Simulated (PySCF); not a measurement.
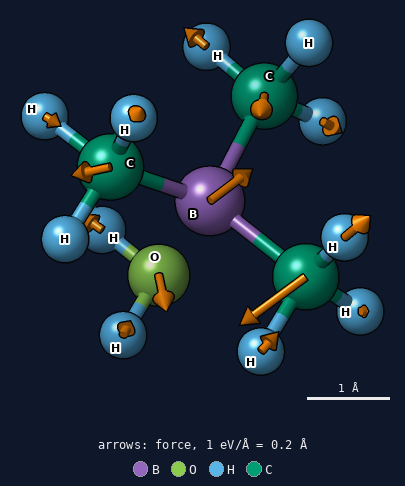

Starting geometry of C3H11BO with the computed forces as orange arrows. The picture is a ball-and-stick view, seen at a tilt.

The start comes from GFN2-xTB. Its atoms were then displaced at random by about 0.03 Å.

Level of theory: PBE0-D3(BJ)/def2-SVP geometry optimisation, gas phase in PySCF 2.14.0, density-fitted response routines. 

**What follows when this structure is relaxed?**

It isn't relaxed: the largest force vector, on a C atom, is 5.19 eV/Å. The final displacements follow the starting forces only in part (cosine between the two patterns 0.54). Over 7 geometry steps the energy falls by 17.0 kcal/mol. The atom that moves furthest after the best rigid fit is an H atom (0.11 Å). By element the largest moves are H 0.11 Å, B 0.10 Å, C 0.08 Å, O 0.04 Å. Some distances before and after: B–C 1.712 → 1.602 Å, C–H 1.187 → 1.105 Å, C–H 1.028 → 1.104 Å, B–O 1.746 → 1.807 Å. Bond angles that change, for instance: B–C–H 105.2° → 114.0°, H–C–H 114.0° → 106.7°, C–B–C 109.9° → 116.7°. Cost: 41 s on 1 thread of Arm Neoverse V1 (shared host).
